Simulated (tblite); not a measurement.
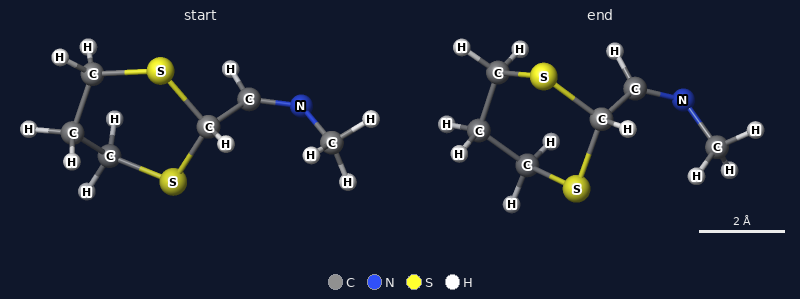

The structure of C₆H₁₁NS₂ before (left) and after (right) a relaxation, at one scale.

A ball-and-stick model, seen at a tilt.

The calculation used tblite, GFN2-xTB geometry optimisation, gas phase. 

Describe what moved and what it gained.

Over 129 geometry steps the energy falls by 81.4 kJ/mol. The largest moves after the best rigid fit, 1.05 Å, are those of H atoms. Largest moves by element: H 1.05 Å, S 0.86 Å, C 0.63 Å, N 0.45 Å. Near-neighbour distances that change, for instance: C–C 1.458 → 1.503 Å, C–S 1.782 → 1.826 Å, C–S 1.793 → 1.835 Å, C–H 1.130 → 1.089 Å. Bond angles that change, for instance: C–S–C 112.9° → 100.2°, C–S–C 111.2° → 99.1°, C–C–H 104.1° → 111.9°. Among other motions, torsion angles change about C–S by about 40°, C–S by about 30°, C–S by about 30°.

Run time: the GFN2-xTB geometry optimisation behind this (20 atoms in its input) took 3.6 s of wall time on one thread of AMD EPYC, with a peak memory of 0.18 GiB. The host was shared with other jobs.
